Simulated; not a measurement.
# Geometry relaxation, with input and output: ThSi2

ThSi2 (3 atoms in the cell), computed with DFT PBEsol, scalar-relativistic, plane waves, PAW, no spin polarisation.

It belongs to a series of runs on one base structure; here: volume 19.918 Å³/atom. Figures and captions count atoms from 1; the log counts them from 0 in places.

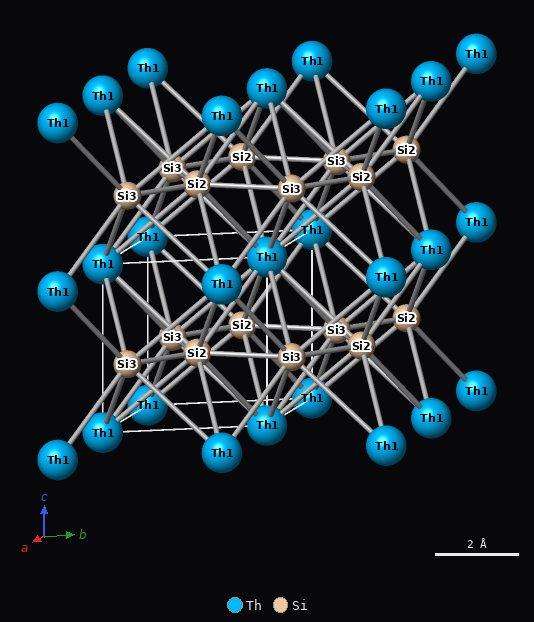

Fig. 1: The structure as given in the input (ball-and-stick view of the cell of the calculation, repeated 2 × 2 × 2, seen slightly off an axis; atoms are numbered from 1 in the order of the input). Near neighbours in the crystal (not all of them lie inside the picture): Th has 12 Si at 3.13 Å; Si has 3 Si at 2.36 Å and 6 Th at 3.13 Å.

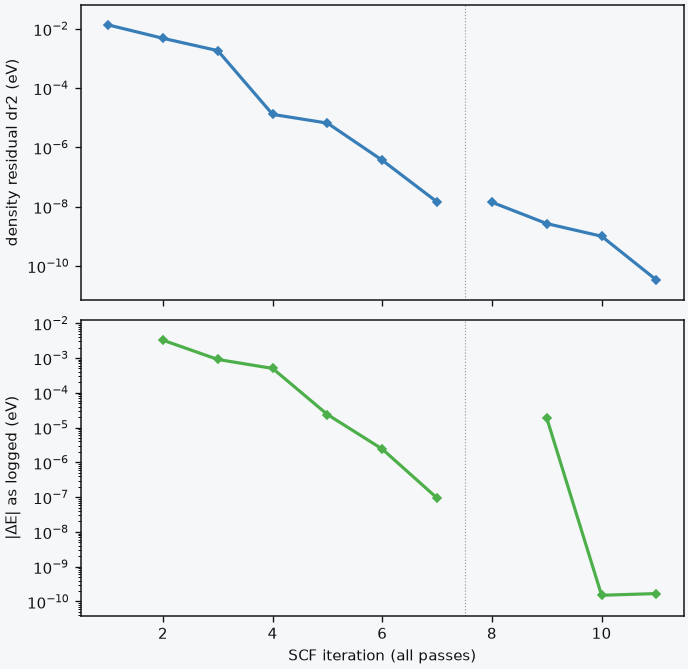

Fig. 2: Convergence of the self-consistent field: density residual dr2 and size of the energy change against the SCF iteration. The dotted lines part the SCF passes of the relaxation: geometry steps, rejected trials and re-solves on a re-selected basis. The passes take 7 and 4 iterations.

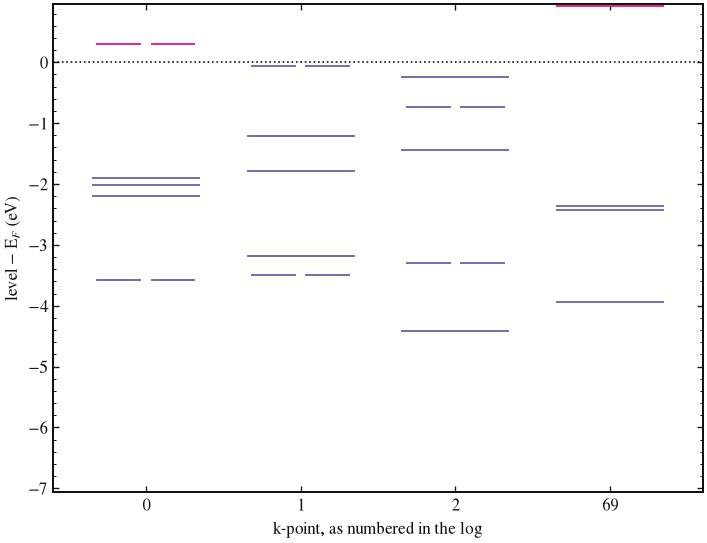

Fig. 3: Kohn–Sham levels near the Fermi level (dotted) at the few k-points that the log prints; levels within 0.02 eV of each other stand side by side. The system is metallic on the full mesh.

The input that produced these results follows, with the program's output.

**Input file**
```yaml
crystal:
  lattice:
    - [4.0923385762, 0.0, 0.0]
    - [-2.0461692881, 3.5440691679, 0.0]
    - [0.0, 0.0, 4.1199583599]
  atoms:
    - { symbol: Th, position: [0.0, 0.0, 0.0] }
    - { symbol: Si, position: [0.3333333333, 0.6666666667, 0.5] }
    - { symbol: Si, position: [0.6666666667, 0.3333333333, 0.5] }
basis:
  ecutwfc: 420
  ecutrho_ratio: 4
kpoints:
  mp_grid: { grid: [10, 10, 8] }
hamiltonian:
  xc: pbesol
scf:
  occupations: { method: gaussian, width: 0.05 }
output:
  forces: true
  stress: true
  eigenvalues: true
relax:
  f_tol: 0.01
  max_steps: 40
  cell: { stress_tol: 0.1, fix: [volume] }
```

Command:
```bash
dft run input.yaml --threads 8 --pin off --max-ram 15360MiB --backend cpu --events-out ev --progress --plain --runs-dir out
```

**Output**
```
Engine: dft, aarch64-unknown-linux-gnu
Pseudopotentials: kind: paw
Pseudopotential: Th, paw, valence charge 12, recommended cutoff 420 eV (normal), Th.paw
Pseudopotential: Si, paw, valence charge 4, recommended cutoff 420 eV (normal), Si.paw
Functional definition: PBEsol
  exchange = pbesol_x
  correlation = pbesol_c
Crystal: 3 atoms, lattice volume = 59.754 Å³
Basis set: ecut = 420 eV, 1177 PW (Γ), exchange–correlation on 60×60×60 points (8 copies of the dense FFT grid, shifted against one another)
Bands: 14, of which v1, the nominal top of the filled ones, is band 10 counted from 1 (9 counted from 0)
Symmetry: 24 space group operations
Space group: P6/mmm (ITA 191), of the structure as read, at distance tolerance 3.9e-5 Å
k-points: 70 of 800
Non-local potential: Th, projectors of the file, l = 0: 3, l = 1: 2, l = 2: 2, l = 3: 3
Non-local potential: Si, projectors of the file, l = 0: 2, l = 1: 2, l = 2: 2
PAW form: soft (Blöchl's): semilocal exchange-correlation on the pseudo side does not see the compensation charge
PAW frozen core: Th, regenerated for the run's functional, and the local potential with it (the file was generated under x = pbe(κ = 0.804, μ = 0.2195149727645171), c = pbe(β = 0.06672455060314922))
PAW frozen core: Si, regenerated for the run's functional, and the local potential with it (the file was generated under x = pbe(κ = 0.804, μ = 0.2195149727645171), c = pbe(β = 0.06672455060314922))
PAW one-centre angular grid: Th, 590 points (default); XC on 64 Gauss nodes
PAW one-centre angular grid: Si, 110 points (default); XC on 64 Gauss nodes
Initial density: superposition of atomic densities (neutral atoms: chi_scale 0, normalization atom), corrected by the library's trained network
Initial wavefunctions: pseudopotential atomic-orbital guess
Functional: x = pbesol(κ = 0.804, μ = 0.12345679012345678), c = pbesol(β = 0.046)
SCF iter   1: F=—  HF=-14301.160184 eV  |F-HF|=—  |Δ(HF+E_count)|=         —  Δρ=3.97e-3  dr2=1.35e-2  ethr=1.77e-3  ⟨swp⟩=5.5  Hψ=5695  notcnv=0
preconditioner: auto → none  [metal: Δε(μ)=0.020 eV  Ē_g=10.301 eV  σ=0.050 eV  W_gap=0.22  n_scr=8 (ndim 8)  ℏωp=20.4 eV  f_vac=0.000  D(μ)=1.60/eV (n_scr^D=8)  sad-step TF]
SCF iter   2: F=—  HF=-14301.156936 eV  |F-HF|=—  |Δ(HF+E_count)|=   3.25e-3  Δρ=2.34e-3  dr2=4.77e-3  ethr=6.73e-5  ⟨swp⟩=1.4  Hψ=1584  notcnv=0
SCF iter   3: F=—  HF=-14301.156027 eV  |F-HF|=—  |Δ(HF+E_count)|=   9.08e-4  Δρ=9.94e-4  dr2=1.83e-3  ethr=2.39e-5  ⟨swp⟩=2.1  Hψ=1774  notcnv=0
SCF iter   4: F=—  HF=-14301.155525 eV  |F-HF|=—  |Δ(HF+E_count)|=   5.02e-4  Δρ=1.77e-4  dr2=1.29e-5  ethr=9.14e-6  ⟨swp⟩=2.1  Hψ=1644  notcnv=0
SCF iter   5: F=—  HF=-14301.155501 eV  |F-HF|=—  |Δ(HF+E_count)|=   2.37e-5  Δρ=7.98e-5  dr2=6.55e-6  ethr=6.47e-8  ⟨swp⟩=2.0  Hψ=1685  notcnv=0
SCF iter   6: F=—  HF=-14301.155499 eV  |F-HF|=—  |Δ(HF+E_count)|=   2.41e-6  Δρ=2.07e-5  dr2=3.65e-7  ethr=3.28e-8  ⟨swp⟩=2.0  Hψ=1542  notcnv=0
SCF iter   7: F=-14301.155499 eV  HF=-14301.155499 eV  |F-HF|=7.74e-9  |Δ(HF+E_count)|=   9.39e-8  Δρ=5.61e-6  dr2=1.43e-8  ethr=5.00e-10  ⟨swp⟩=6.2  Hψ=4614  notcnv=0
SCF 1 converged in 7 iterations: F = -14301.155499 eV  dr2 = 1.43e-8
  greatest PAW one-centre occupation: 0.978 electrons in one spin orbital (limit 2), on the Th atom at site 0 (counted from 0), in its partial waves of l = 0
relax step   1: F+E_penalty+E_count = -14301.15549869 eV  Δ(F+E_penalty+E_count) = +0.000e0 eV  max|allowed force component| = 1.850e-16 eV/Å  Δτ_max = 0.0000 Å  P = -0.118 GPa  Ω = 59.754 Å³  fix = [volume]  reactions: volume -0.118 GPa  (7 SCF iters, dr2 threshold 1.00e-7 eV, accepted)
Initial density: handed on by an earlier stage of this run
Initial wavefunctions: pseudopotential atomic-orbital guess (no wavefunctions were taken with the density)
iter 1 solved again at ethr=1.23e-7 eV; its pass at ethr=3.10e-3 eV (dr2=2.46e-5 eV) is discarded
SCF iter   1: F=—  HF=-14301.155517 eV  |F-HF|=—  |Δ(HF+E_count)|=         —  Δρ=5.50e-6  dr2=1.40e-8  ethr=1.23e-7  ⟨swp⟩=3.1  Hψ=8829  notcnv=0
preconditioner: auto → none  [metal: Δε(μ)=0.026 eV  Ē_g=10.315 eV  σ=0.050 eV  W_gap=0.28  n_scr=8 (ndim 8)  ℏωp=20.4 eV  f_vac=0.000  D(μ)=1.54/eV (n_scr^D=8)]
SCF iter   2: F=—  HF=-14301.155499 eV  |F-HF|=—  |Δ(HF+E_count)|=   1.88e-5  Δρ=2.64e-6  dr2=2.66e-9  ethr=6.98e-11  ⟨swp⟩=2.9  Hψ=1880  notcnv=0
SCF iter   3: F=—  HF=-14301.155499 eV  |F-HF|=—  |Δ(HF+E_count)|=  1.51e-10  Δρ=1.29e-6  dr2=9.97e-10  ethr=1.33e-11  ⟨swp⟩=2.1  Hψ=1499  notcnv=0
SCF iter   4: F=-14301.155499 eV  HF=-14301.155499 eV  |F-HF|=1.82e-12  |Δ(HF+E_count)|=  1.69e-10  Δρ=3.50e-7  dr2=3.33e-11  ethr=1.00e-12  ⟨swp⟩=4.2  Hψ=4554  notcnv=0
SCF 2 converged in 4 iterations: F = -14301.155499 eV  dr2 = 3.33e-11
relax step   2: F+E_penalty+E_count = -14301.15549870 eV  Δ(F+E_penalty+E_count) = -4.296e-9 eV  max|allowed force component| = 1.357e-16 eV/Å  Δτ_max = 0.0000 Å  P = -0.118 GPa  Ω = 59.754 Å³  fix = [volume]  reactions: volume -0.118 GPa  stress off target by 6.13e-2 GPa on what of the cell is left free  SCF on the basis re-selected at this cell (its energy is not comparable with the rows above)  (4 SCF iters)
basis re-selected at this cell: Δ(F+E_penalty+E_count) = -4.296e-9 eV, ΔP = -0.000 GPa vs the last step (what re-selecting the basis moved, of the pressure what is left beyond the Pulay correction that the steps carried, after the strain that the cell walked since its last selection, with what the two solves' SCF thresholds leave and, on support functions, any second-order correction that the steps lacked; it is no measure of the basis error at this ecutwfc). This SCF's stress stands 6.13e-2 GPa from its target on what of the cell is left free (relax.cell.stress_tol is 1.00e-1 GPa) and its largest allowed force component is 1.36e-16 eV/Å (relax.f_tol is 1.00e-2 eV/Å): within both
SCF converged after 4 iterations
Free energy (F): -14301.155499 eV
Harris-Foulkes:  -14301.155499 eV  (|F-HF|=1.82e-12)
Internal energy: -14301.153580 eV  (E = F + TS)
E sigma→0 (E₀):  -14301.154539 eV
Entropy (-TS):   -0.001919 eV (-0.640 meV/atom)
Fermi energy:    13.471395 eV
--- Per-component energies (eV) ---
  E_band       = 32.184507
  E_kinetic    = 311.520577
  E_local      = -348.765261  (includes V_loc(G=0)·N_el)
  E_nonlocal   = 212.114407
  E_hartree    = 92.938267
  E_xc         = -498.501157
  E_vxc        = -275.658356  (∫ρ·V_xc dr)
  E_paw        = -12872.164025  (= ΣΔE_a)
  E_vpaw       = -52.903377  (= ΣTr[D̂ρ^β])
  E_aug_tail   = 0.000011  (compensation charges beyond the density's cutoff)
  E_ewald      = -1198.496849
  E_core_change = 0.200450  (= ΣΔE_core)
  E_smearing   = -0.001919  (= −TS)
  E_closure    = 0.000000  (closes the sum)
  Σ components = -14301.155499   (vs F -14301.155499, Δ=0.00e0)
--- Forces (eV/Å), atoms counted from 1 ---
  atom   1  Th     0.00000000     0.00000000     0.00000000
  atom   2  Si     0.00000000     0.00000000     0.00000000
  atom   3  Si     0.00000000    -0.00000000     0.00000000
  max |Σ_I F_I| component: 3.70e-17 eV/Å
--- Stress (GPa, compression-positive) ---
       -0.148400       0.000000       0.000000
        0.000000      -0.148400       0.000000
        0.000000       0.000000      -0.056391
  P = ⅓ Tr σ = -0.1177 GPa (-1.177 kbar)
--- Band table (eV; the first three rows and the last of 70) ---
  k-point 0: bands = ["-25.8632", "-3.8542", "-3.6358", "-3.6358", "1.5625", "9.8967", "9.8967", "11.2810", "11.4484", "11.5671", "13.7770", "13.7770", "15.2362", "15.2362"]
  k-point 1: bands = ["-25.8608", "-3.9891", "-3.6267", "-3.6267", "1.8247", "9.9721", "9.9721", "10.2818", "11.6824", "12.2603", "13.4088", "13.4088", "15.0220", "15.0220"]
  k-point 2: bands = ["-25.8551", "-4.2816", "-3.6044", "-3.6044", "2.4734", "9.0597", "10.1768", "10.1768", "12.0238", "12.7353", "12.7353", "13.2266", "14.4715", "14.4715"]
  k-point 69: bands = ["-25.8141", "-4.2296", "-4.1251", "-3.9918", "4.0406", "4.7745", "9.5315", "11.0465", "11.1149", "14.4025", "14.4280", "14.9403", "15.5565", "15.8229"]
--- Relaxed structure (1 steps of the walk, 1 accepted, 1 SCFs on fresh bases) ---
  F+E_penalty+E_count = -14301.15549870 eV   max|allowed force component| = 1.357e-16 eV/Å   (the final SCF, on the basis selected at the relaxed cell)
  cell:  # Å, volume = 59.7539 Å³
    - [4.092338576213718, 0.0, 0.0]
    - [-2.046169288106859, 3.54406916788812, 0.0]
    - [0.0, 0.0, 4.1199583599]
  atoms:
    - { symbol: Th, position: [0.0, 0.0, 0.0] }
    - { symbol: Si, position: [0.3333333333333333, 0.6666666666666666, 0.5] }
    - { symbol: Si, position: [0.6666666666666666, 0.3333333333333333, 0.5] }
```

**Trajectory as extended XYZ (Å, eV, eV/Å), 2 frames, from step=1 to step=2**
```
3
Lattice="4.0923 0.0000 0.0000 -2.0462 3.5441 0.0000 0.0000 0.0000 4.1200" Properties=species:S:1:pos:R:3:forces:R:3 step=1 energy=-14301.15550 pressure_GPa=-0.12
Th    0.0000    0.0000    0.0000    0.0000   0.0000   0.0000
Si    0.0000    2.3627    2.0600    0.0000   0.0000   0.0000
Si    2.0462    1.1814    2.0600    0.0000   0.0000   0.0000
3
Lattice="4.0923 0.0000 0.0000 -2.0462 3.5441 0.0000 0.0000 0.0000 4.1200" Properties=species:S:1:pos:R:3:forces:R:3 step=2 energy=-14301.15550 pressure_GPa=-0.12
Th    0.0000    0.0000    0.0000    0.0000   0.0000   0.0000
Si    0.0000    2.3627    2.0600    0.0000   0.0000   0.0000
Si    2.0462    1.1814    2.0600    0.0000   0.0000   0.0000
```

**Results in brief**

```json
{"quantity": "outcome", "value": "converged"}
{"quantity": "space group (tolerance 0.01 Å)", "value": "P6/mmm (191)"}
{"quantity": "electrons treated", "value": "20"}
{"quantity": "free energy", "value": "−14301.1555 eV"}
{"quantity": "Fermi energy", "value": "13.471 eV"}
{"quantity": "gap on the k-point mesh", "value": "none (metallic)"}
{"quantity": "pressure", "value": "−0.12 GPa"}
{"quantity": "final volume", "value": "59.75 Å³"}
{"quantity": "largest force (length of the vector) at the end", "value": "under 0.001 eV/Å"}
{"quantity": "final cell", "value": "a = 4.092 Å, b = 4.092 Å, c = 4.120 Å, α = 90.00°, β = 90.00°, γ = 120.00°"}
{"quantity": "hardware", "value": "8 threads of Arm Neoverse V1, 24 GiB of memory available, shared host"}
{"quantity": "wall time", "value": "1.6 s (CPU time 10 s)"}
{"quantity": "peak memory", "value": "0.45 GiB"}
```

Spin–orbit coupling is left out, which matters for Th.
